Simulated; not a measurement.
# Work function of Si/Mg(0001)

A slab of Si/Mg(0001) between vacuum on both sides (PBE, 6 × 6 k-points in the plane). The curve is the electrostatic potential energy of an electron, averaged over planes parallel to the surface; zero is the Fermi level.

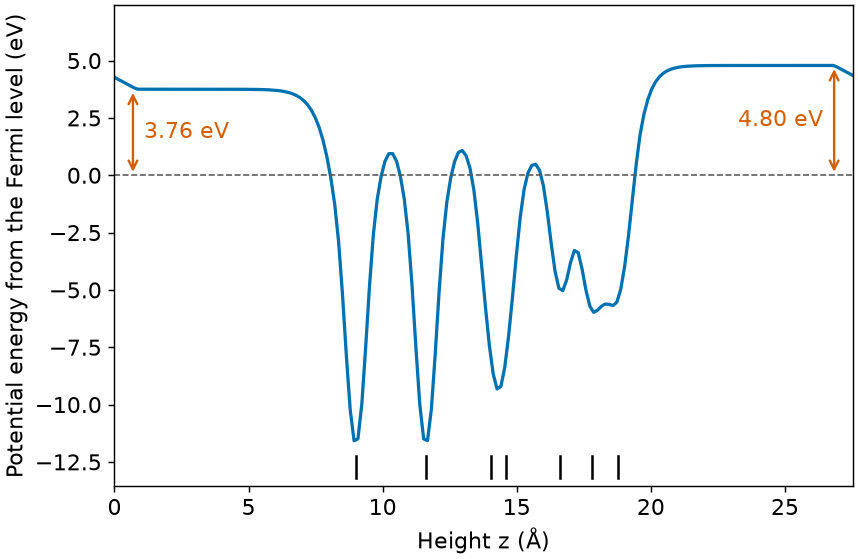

Away from the slab the potential is flat, and its height above the Fermi level is the work function: 4.80 eV on the upper face and 3.76 eV on the lower one. The difference of 1.04 eV is the step that the slab's dipole makes between its two sides. The kink at the cell's edge is the counter-step of the dipole correction. The ticks at the foot mark the seven atomic layers, the adsorbate among them, 9.8 Å from the first to the last. There is one Si atom to 17.8 Å² of surface. Si sits on the upper face alone, in fcc hollows; whether it would rather sit elsewhere isn't told here. The lower face is bare. Near the atoms the curve depends on how their cores are smoothed; only its flat parts count here. With so few layers the work function can still change by about a tenth of an eV as the slab grows.

Values given without a source come from calculations.

Measured cost: 6.5 min on 4 threads of Arm Neoverse V1, shared host (relaxation of atoms and DOS, PBE, Mg8Si, 18 atoms, k-mesh 6×6×1, cutoff 420 eV).
